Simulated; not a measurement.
```sh
dft run in.yaml --threads 2 --pin off --events-out ev --progress --plain --max-ram 4352MiB
```

```yaml
crystal:
  periodic: [false, false, false]
  atoms:
    - {symbol: C, position_ang: [0.773269, 0.290876, 0.246248]}
    - {symbol: Si, position_ang: [-0.009723, -0.882100, -0.727613]}
    - {symbol: Na, position_ang: [-1.201928, 1.468010, 0.378018]}
    - {symbol: H, position_ang: [-1.484615, -0.367746, -0.857004]}
    - {symbol: H, position_ang: [1.788664, 0.388033, 0.619045]}
basis:
  gaussian: {orbitals: def2-TZVPP}
magnetization: {spin_polarized: true, initial_magnetization: 1}
hamiltonian: {xc: pbe0, dispersion: d4}
output: {orbitals: {seedname: orbitals}}
```

Work out the structure from the coordinates.

It has 5 atoms: 1 carbon, 2 hydrogen, 1 sodium and 1 silicon (CH₂NaSi). The point group is Cs. It is an open-shell species. All atoms lie on one plane.

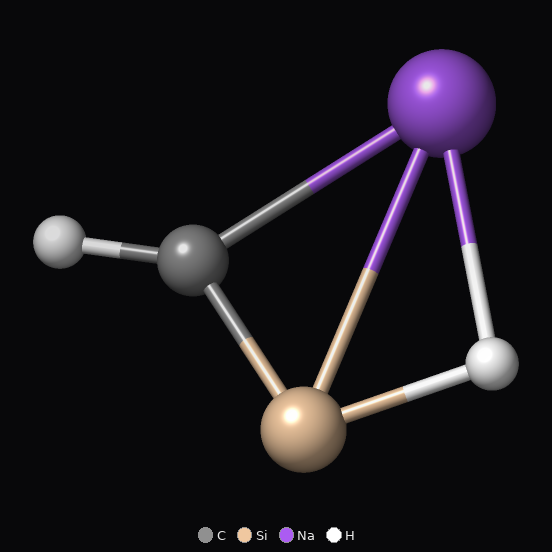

Timing: a run of the PBE0-D4/def2-TZVPP calculation behind this (5 atoms in its input) took 5.5 s of wall time on 2 threads of Intel Xeon Platinum 8259CL. The host was shared, and the program was a development build.
